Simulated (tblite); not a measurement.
Frequency calculation, with input and output: C₃H₇BrClGaN₂

- system: C₃H₇BrClGaN₂
- method: GFN2-xTB harmonic vibrations, gas phase (tblite 0.8.0)

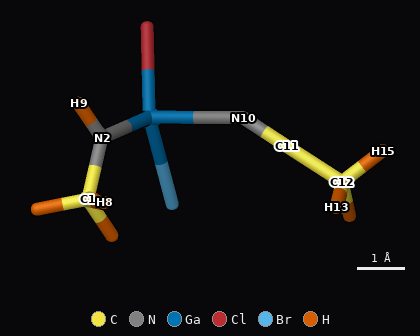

Fig. 1: The structure (stick view, seen at a tilt; atoms are numbered from 1 in the order of the input). Sticks mark near contacts. Bond lengths as drawn: Br–Ga 2.29 Å, Cl–Ga 2.07 Å, C–C 1.42 Å, C–H 1.09 to 1.10 Å, C–N 1.15 to 1.46 Å, Ga–N 1.84 to 2.20 Å and H–N 1.01 Å.

### Input
```
{"job": {"kind": "ir", "xc": "GFN2-xTB", "basis": "xTB"}, "charge": 0, "multiplicity": 1}
C     -1.135701    -0.480671     0.096354
N     -0.100134     0.429522    -0.381472
Ga     1.517361     0.871637     0.373809
Cl     2.975421     1.895893    -0.689006
Br     2.061164    -0.537010     2.094538
H     -0.834087    -0.895012     1.060830
H     -1.291940    -1.312842    -0.598292
H     -2.090208     0.041408     0.230642
H     -0.324468     0.792006    -1.300380
N      0.848281     2.430872     1.769614
C      0.482617     2.677147     2.829733
C      0.047480     2.983874     4.147136
H     -1.030129     2.838531     4.220998
H      0.551126     2.310069     4.842282
H      0.297137     4.016149     4.391528
```

The first line tells a small driver script what to run in tblite; the rest is the geometry in Å.

Run on 1 CPU thread, shared host.

Run as:
```bash
OMP_NUM_THREADS=1 python <driver script> task.json out
```

### Output
```
mode    cm-1     km/mol
  1      14.7      5.84
  2      25.0      4.80
  3      42.2      1.14
  4      68.4      1.55
  5      81.4      1.71
  6      82.5      5.91
  7     100.2     15.35
  8     111.0     13.23
  9     126.5     12.94
 10     146.7      3.74
 11     182.9     28.77
 12     251.4     28.58
 13     268.9      6.10
 14     367.0      3.55
 15     371.6      1.41
 16     392.3     73.97
 17     424.6     47.20
 18     519.8     51.55
 19     981.1     18.86
 20     986.3     15.95
 21    1013.0     11.38
 22    1033.0     52.16
 23    1088.4     51.21
 24    1107.9      0.36
 25    1311.2     27.29
 26    1354.2     62.15
 27    1384.7     19.46
 28    1386.9     19.98
 29    1424.4      1.11
 30    1479.8      1.73
 31    1500.6      5.91
 32    2364.9    285.66
 33    2902.2     59.38
 34    2929.3     80.16
 35    2974.9     25.52
 36    3003.9      3.73
 37    3015.8      0.81
 38    3016.3      1.78
 39    3369.7      6.07
ZPE 258.427  H(298)-E 297.342  G(298)-E 148.533 kJ/mol  S 499.11 J/(mol K)
```

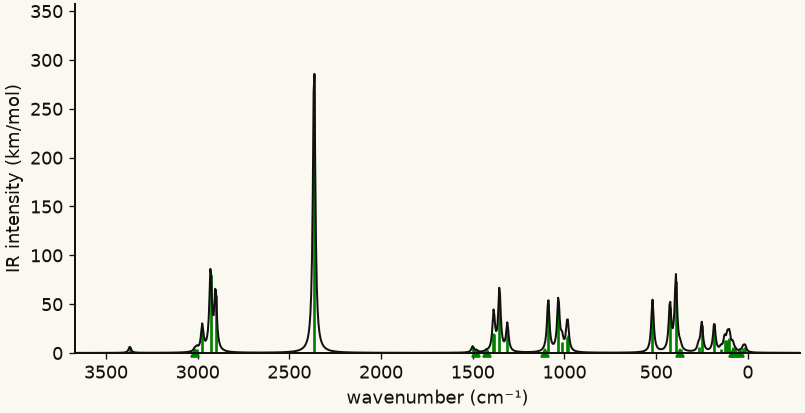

Fig. 2: Harmonic infrared spectrum, unscaled: sticks (degenerate modes added up, dark ones marked on the axis) with a Lorentzian envelope of 16 cm⁻¹ full width, scaled to the tallest stick. 39 modes from 15 to 3370 cm⁻¹, none imaginary. The strongest line is at 2365 cm⁻¹ (286 km/mol).

### Results in brief

| quantity | value |
| --- | --- |
| outcome | converged |
| total energy | −701.8221 eV |
| zero-point energy | 61.7650 kcal/mol |
| peak memory | 0.32 GiB |

The GFN2-xTB harmonic vibrations run behind this (15 atoms in its input) took 0.45 s on one thread of AMD EPYC 9R45. The machine was shared, so the time is rough.
